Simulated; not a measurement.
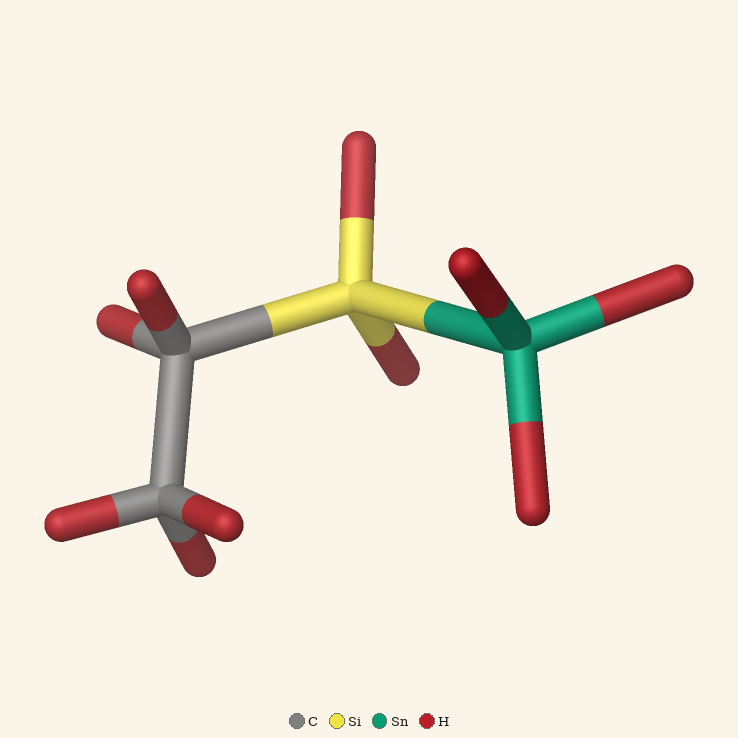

The computed structure is the end point of a PBE0-D4/def2-TZVP optimisation. No frequency run is at hand to confirm it as a minimum. Program: an electronic-structure code.

Compare HOMO–LUMO gap (eV), HOMO energy (eV) at these levels: B3LYP-D4/def2-TZVPP; PBE-D4/def2-TZVPP; PBE0-D4/def2-TZVPP; r2SCAN-D4/def2-TZVPP; ωB97M-V/def2-TZVPP; ωB97X-V/def2-TZVPP.

```json
{"level": "B3LYP-D4/def2-TZVPP", "HOMO–LUMO gap (eV)": "7.25", "HOMO energy (eV)": "−7.44"}
{"level": "PBE-D4/def2-TZVPP", "HOMO–LUMO gap (eV)": "5.83", "HOMO energy (eV)": "−6.59"}
{"level": "PBE0-D4/def2-TZVPP", "HOMO–LUMO gap (eV)": "7.64", "HOMO energy (eV)": "−7.63"}
{"level": "r2SCAN-D4/def2-TZVPP", "HOMO–LUMO gap (eV)": "6.38", "HOMO energy (eV)": "−6.83"}
{"level": "ωB97M-V/def2-TZVPP", "HOMO–LUMO gap (eV)": "11.17", "HOMO energy (eV)": "−9.64"}
{"level": "ωB97X-V/def2-TZVPP", "HOMO–LUMO gap (eV)": "11.70", "HOMO energy (eV)": "−9.83"}
```

Timing: 6 timed runs behind this (inputs of 14 atoms) needed 1.6 to 3 s of wall time each (median 2.1 s), on one NVIDIA H100 GPU, with 2 threads of AMD EPYC 7R13. The hosts and some GPUs were shared, so the times are rough. The program was a development build.
